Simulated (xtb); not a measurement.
# A workflow on CoCl2 (SMILES [Cl][Co][Cl])

We compute a geometry optimisation (quartet CoCl2, GFN1-xTB), then a structure relaxation (singlet C3H2F+, GFN1-xTB), then a structure relaxation (quartet C3H2Cl2CoF+, GFN1-xTB) of Cl2Co and its partners. 

The results are computed with xtb 6.7.1 later snapshot.

**1. The structure to begin with**

CoCl2: 3 atoms, total charge 0, spin state quartet. As SMILES, `[Cl][Co][Cl]`. The shape comes from GFN2-xTB, which is rough for such elements, and wasn't checked as a minimum. The run starts from this shape.

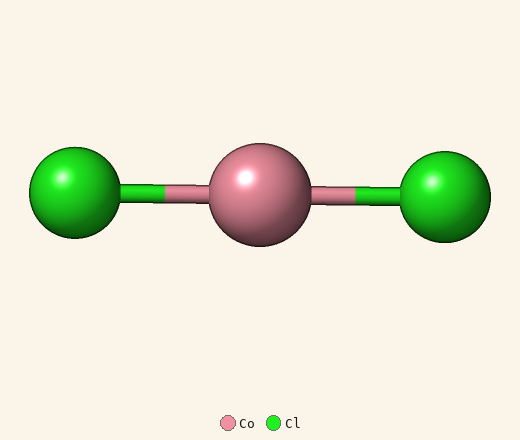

Viewed from a chosen angle; cobalt pink, chlorine green.

**2. A structure relaxation at GFN1-xTB (run 1)**

geom.xyz

```xyz
3
Cl2Co
Co     0.00017000     0.00010000     0.00023000
Cl    -0.01497000    -0.01874000     1.94717000
Cl     0.01479000     0.01864000    -1.94741000
```

On the command line:

```
xtb geom.xyz -c 0 --uhf 3 --opt tight --gfn 1 --parallel 1 > run.log
```

The program printed:

```text
* xtb version 6.7.1
   ID    Z sym.   atoms
    1   27 Co     1
    2   17 Cl     2, 3

           -------------------------------------------------
          |                Calculation Setup                |
           -------------------------------------------------

          program call               : xtb geom.xyz -c 0 --uhf 3 --opt tight --gfn 1 --parallel 1
          coordinate file            : geom.xyz
          omp threads                :                     1

           -------------------------------------------------
          |                 G F N 1 - x T B                 |
           -------------------------------------------------

      * Hamiltonian:
        H0-scaling (s, p, d)           1.850000    2.250000    2.000000
        zeta-weighting                 0.000000
      * Dispersion:
        s8                             2.400000
        a1                             0.630000
        a2                             5.000000
        s9                             0.000000
      * Repulsion:
        kExp                           1.500000
        rExp                           1.000000
      * Coulomb:
        alpha                          2.000000
        third order                    atomic
        anisotropic                    false
      * Halogen bond correction:
        rad-scale                      1.300000
        damping                        0.440000

          ...................................................
          :                      SETUP                      :
          :.................................................:
          :  # basis functions                  30          :
          :  # atomic orbitals                  27          :
          :  # shells                            9          :
          :  # electrons                        23          :
          :  # halogen bonds                     0          :
          :  max. iterations                   250          :
          :  Hamiltonian                  GFN1-xTB          :
          :  restarted?                      false          :
          :  GBSA solvation                  false          :
          :  PC potential                    false          :
          :  electronic temp.          300.0000000     K    :
          :  accuracy                    1.0000000          :
          :  -> integral cutoff          0.2500000E+02      :
          :  -> integral neglect         0.1000000E-07      :
          :  -> SCF convergence          0.1000000E-05 Eh   :
          :  -> wf. convergence          0.2000000E-04 e    :
          :  Broyden damping             0.4000000          :
          :  net charge                          0          :
          :  unpaired electrons                  3          :
          ...................................................

 iter      E             dE          RMSdq      gap      omega  full diag
   1    -11.8891225 -0.118891E+02  0.159E+01    8.18       0.0  T
   2    -11.9532830 -0.641606E-01  0.740E+00    6.92       1.0  T
   3    -11.9955902 -0.423072E-01  0.568E+00    7.89       1.0  T
[... 6 lines of this table left out ...]
  10    -12.0093389 -0.108358E-12  0.353E-07    7.66  100000.0  T

   *** convergence criteria satisfied after 10 iterations ***

         #    Occupation            Energy/Eh            Energy/eV
      -------------------------------------------------------------
         1        2.0000           -0.9500906             -25.8533
       ...           ...                  ...                  ...
         7        2.0000           -0.5087534             -13.8439
         8        2.0000           -0.5001015             -13.6085
         9        2.0000           -0.4554781             -12.3942
[... 8 lines of this table left out ...]
        18                         -0.0661092              -1.7989
       ...                                ...                  ...
        27                          0.8669710              23.5915
      -------------------------------------------------------------
                  HL-Gap            0.2813294 Eh            7.6554 eV
             Fermi-level           -0.3544578 Eh           -9.6453 eV

 SCC (total)                   0 d,  0 h,  0 min,  0.006 sec
 SCC setup                      ...        0 min,  0.000 sec (  1.480%)
 Dispersion                     ...        0 min,  0.000 sec (  0.559%)
 classical contributions        ...        0 min,  0.000 sec (  0.105%)
 integral evaluation            ...        0 min,  0.001 sec ( 23.893%)
 iterations                     ...        0 min,  0.002 sec ( 39.748%)
 molecular gradient             ...        0 min,  0.002 sec ( 30.517%)
 printout                       ...        0 min,  0.000 sec (  3.440%)

[... 3 lines left out ...]
         :: total energy             -11.982825919347 Eh    ::
[... 31 lines left out ...]
          :   energy convergence         0.1000000E-05 Eh   :
          :   grad. convergence          0.8000000E-03 Eh/α :
[... 25 lines left out ...]
 * total energy  :   -11.9828259 Eh     change        0.5329071E-14 Eh
[... 18 lines left out ...]
 * total energy  :   -11.9843053 Eh     change       -0.1479346E-02 Eh
[... 16 lines left out ...]
 * total energy  :   -11.9843055 Eh     change       -0.2786314E-06 Eh
[... 4 lines left out ...]
   *** GEOMETRY OPTIMIZATION CONVERGED AFTER 3 ITERATIONS ***
[... 2 lines left out ...]
 total energy gain   :        -0.0014796 Eh       -0.9285 kcal/mol
[... 15 lines left out ...]
 final structure:
[... 20 lines left out ...]
          |                Final Singlepoint                |
[... 19 lines left out ...]
          :  -> SCF convergence          0.1000000E-05 Eh   :
          :  -> wf. convergence          0.2000000E-04 e    :
[... 5 lines left out ...]
 iter      E             dE          RMSdq      gap      omega  full diag
   1    -12.0032368 -0.120032E+02  0.405E-07    7.62       0.0  T
   2    -12.0032368  0.710543E-14  0.297E-07    7.62  100000.0  T
   3    -12.0032368 -0.355271E-14  0.840E-08    7.62  100000.0  T

   *** convergence criteria satisfied after 3 iterations ***

         #    Occupation            Energy/Eh            Energy/eV
      -------------------------------------------------------------
         1        2.0000           -0.9478696             -25.7928
       ...           ...                  ...                  ...
         7        2.0000           -0.5064767             -13.7819
         8        2.0000           -0.5008979             -13.6301
         9        2.0000           -0.4576541             -12.4534
[... 8 lines of this table left out ...]
        18                         -0.0645255              -1.7558
       ...                                ...                  ...
        27                          0.8091080              22.0169
      -------------------------------------------------------------
                  HL-Gap            0.2800888 Eh            7.6216 eV
             Fermi-level           -0.3585967 Eh           -9.7579 eV

 SCC (total)                   0 d,  0 h,  0 min,  0.004 sec
 SCC setup                      ...        0 min,  0.000 sec (  1.515%)
 Dispersion                     ...        0 min,  0.000 sec (  0.400%)
 classical contributions        ...        0 min,  0.000 sec (  0.133%)
 integral evaluation            ...        0 min,  0.001 sec ( 34.370%)
 iterations                     ...        0 min,  0.001 sec ( 14.485%)
 molecular gradient             ...        0 min,  0.002 sec ( 45.732%)
 printout                       ...        0 min,  0.000 sec (  2.986%)

         :::::::::::::::::::::::::::::::::::::::::::::::::::::
         ::                     SUMMARY                     ::
         :::::::::::::::::::::::::::::::::::::::::::::::::::::
         :: total energy             -11.984305544036 Eh    ::
         :: gradient norm              0.000107955495 Eh/a0 ::
         :: HOMO-LUMO gap              7.621605540481 eV    ::
         ::.................................................::
         :: SCC energy               -12.003236799848 Eh    ::
         :: -> electrostatic           0.010720172785 Eh    ::
         :: repulsion energy           0.019876880287 Eh    ::
         :: dispersion energy         -0.000945624475 Eh    ::
         :: halogen bond corr.         0.000000000000 Eh    ::
         :: add. restraining           0.000000000000 Eh    ::
         :: total charge               0.000000000000 e     ::
         :::::::::::::::::::::::::::::::::::::::::::::::::::::

           -------------------------------------------------
          |                Property Printout                |
           -------------------------------------------------

    * Orbital Energies and Occupations

         #    Occupation            Energy/Eh            Energy/eV
      -------------------------------------------------------------
         1        2.0000           -0.9478696             -25.7928
         2        2.0000           -0.9251142             -25.1736
         3        2.0000           -0.5246149             -14.2755
[... 20 lines of this table left out ...]
        24                          0.0012747               0.0347
       ...                                ...                  ...
        27                          0.8091080              22.0169
      -------------------------------------------------------------
                  HL-Gap            0.2800888 Eh            7.6216 eV
             Fermi-level           -0.3585967 Eh           -9.7579 eV

  Mulliken/CM5 charges         n(s)   n(p)   n(d)
     1      0.17832  0.32036   0.258  0.792  7.772
     2     -0.08916 -0.16018   1.896  5.202 -0.009
     3     -0.08916 -0.16018   1.896  5.202 -0.009

Wiberg/Mayer (AO) data.
largest (>0.10) Wiberg bond orders for each atom

 ---------------------------------------------------------------------------
     #   Z sym  total        # sym  WBO       # sym  WBO       # sym  WBO
 ---------------------------------------------------------------------------
     1  27      2.845 --     3      1.423     2      1.423
     2  17      1.502 --     1      1.423
     3  17      1.502 --     1      1.423
 ---------------------------------------------------------------------------

Topologies differ in total number of bonds
Writing topology from bond orders to xtbtopo.mol

 dipole moment from electron density (au)
     X       Y       Z
   0.0002   0.0001  -0.0000  total (Debye):    0.000

           -------------------------------------------------
          |                Geometry Summary                 |
           -------------------------------------------------

      molecular mass/u    :      129.8390695
   center of mass at/Å    :        0.0000148       0.0000106      -0.0000040
  moments of inertia/u·Å² :        0.9771613E-06   0.2808384E+03   0.2808384E+03
rotational constants/cm⁻¹ :        0.1725164E+08   0.6002609E-01   0.6002609E-01

 * 2 selected distances

     #   Z          #   Z                                           value/Å
     1  27          2  17                                         1.9901637 (max)
     1  27          3  17                                         1.9901486 (min)

 * 1 distinct bonds (by element types)

   Z      Z             #   av. dist./Å        max./Å        min./Å
  17 Cl  27 Co          2     1.9901561     1.9901637     1.9901486

optimized geometry written to: xtbopt.xyz

           -------------------------------------------------
          | TOTAL ENERGY              -11.984305544036 Eh   |
          | GRADIENT NORM               0.000107955495 Eh/α |
          | HOMO-LUMO GAP               7.621605540481 eV   |
           -------------------------------------------------

------------------------------------------------------------------------
------------------------------------------------------------------------
 total:
 * wall-time:     0 d,  0 h,  0 min,  0.029 sec
 *  cpu-time:     0 d,  0 h,  0 min,  0.029 sec
 * ratio c/w:     0.998 speedup
 SCF:
 * wall-time:     0 d,  0 h,  0 min,  0.006 sec
 *  cpu-time:     0 d,  0 h,  0 min,  0.006 sec
 * ratio c/w:     1.000 speedup
 ANC optimizer:
 * wall-time:     0 d,  0 h,  0 min,  0.017 sec
 *  cpu-time:     0 d,  0 h,  0 min,  0.017 sec
 * ratio c/w:     0.997 speedup
```

Standard error:

```text
normal termination of xtb
```

Wall time 0.047 s (1 thread of Arm Neoverse N1, shared host).

Step by step:

```
step  energy from the first frame kept (eV)
   0                                 0.0000
   1                                -0.0403
   2                                -0.0403
```

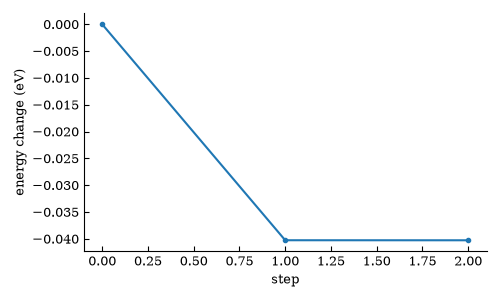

Energy along the run.

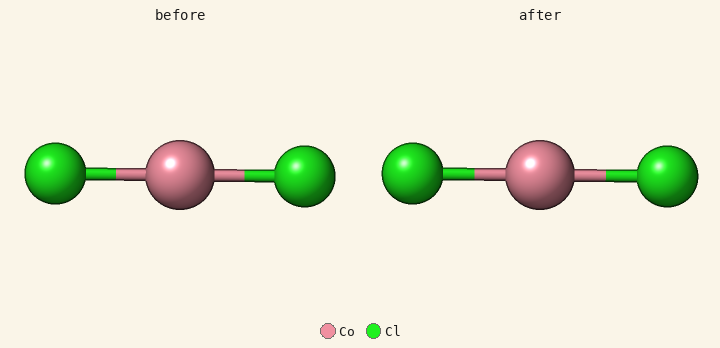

Before and after, at one scale.

After the run. Bond lengths: Co1–Cl2 1.990 Å, Co1–Cl3 1.990 Å. Angles: Cl2–Co1–Cl3 180.0°.

(Continued in part 2 of 3.)
